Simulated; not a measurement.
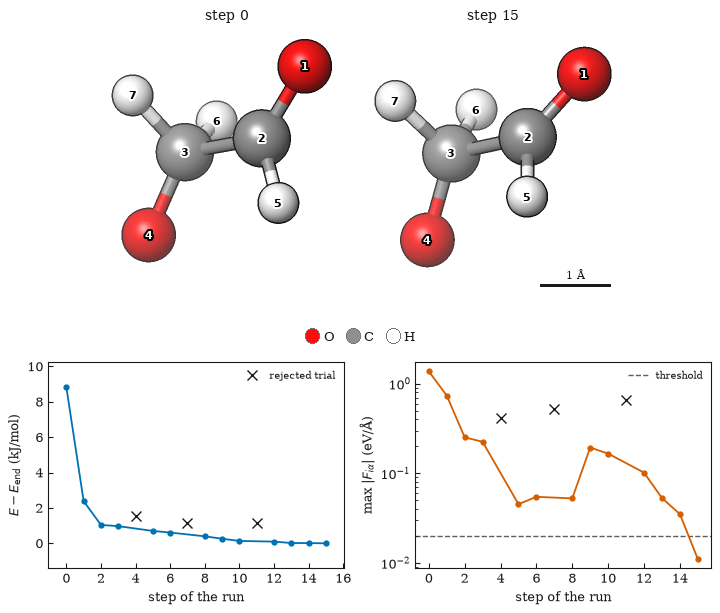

First and last geometry of a relaxation of C$_{2}$H$_{3}$O$_{2}$ (charge −1), with the history of the run. A ball-and-stick model, seen from a free direction.

The run prepares the start of a later molecular dynamics calculation, from a guessed geometry.

Method: RKS PBE0/def2-SVP. Set-up: no spin polarisation; force threshold 0.02 eV/Å; at most 40 steps.

Question: What do the curves and the structures tell?

Answer: It converged. H5 moves most after the best rigid fit: 0.31 Å. Largest moves by element: H 0.31 Å, O 0.28 Å, C 0.04 Å. Among the contacts that change: C3–H7 1.145 → 1.183 Å, C2–H5 1.115 → 1.137 Å, C2–C3 1.514 → 1.529 Å, O1–C2 1.224 → 1.214 Å. Bond angles that change, for instance: O4–C3–H6 114.8° → 119.8°, O4–C3–H7 114.5° → 118.6°, C3–C2–H5 113.4° → 109.3°. Among other motions, groups turn about C2–C3 by about 25°. The energy falls by 8.84 kJ/mol in 12 accepted moves (15 points after the start). Largest force component: 1.4 eV/Å at the start, 0.011 eV/Å at the end. The line search rejected the trial steps at points 4, 7, 11 of the run, counted from 0. The run took 15 s on 1 thread of AMD EPYC 9R45 96-Core Processor (Zen 5), on a shared host, peak memory 0.15 GiB.

```tsv
step	E − E(0), kJ/mol	largest force component, eV/Å	note
0	0.00	1.3730	
1	-6.45	0.7381	
2	-7.80	0.2528	
3	-7.87	0.2248	
4	-7.31	0.4139	rejected
5	-8.14	0.0453	
6	-8.23	0.0548	
7	-7.67	0.5275	rejected
8	-8.44	0.0526	
9	-8.58	0.1941	
10	-8.70	0.1661	
11	-7.69	0.6594	rejected
12	-8.74	0.1020	
13	-8.82	0.0531	
14	-8.82	0.0351	
15	-8.84	0.0111
```

Limits of the set-up: the basis has no diffuse functions, which an anion needs.
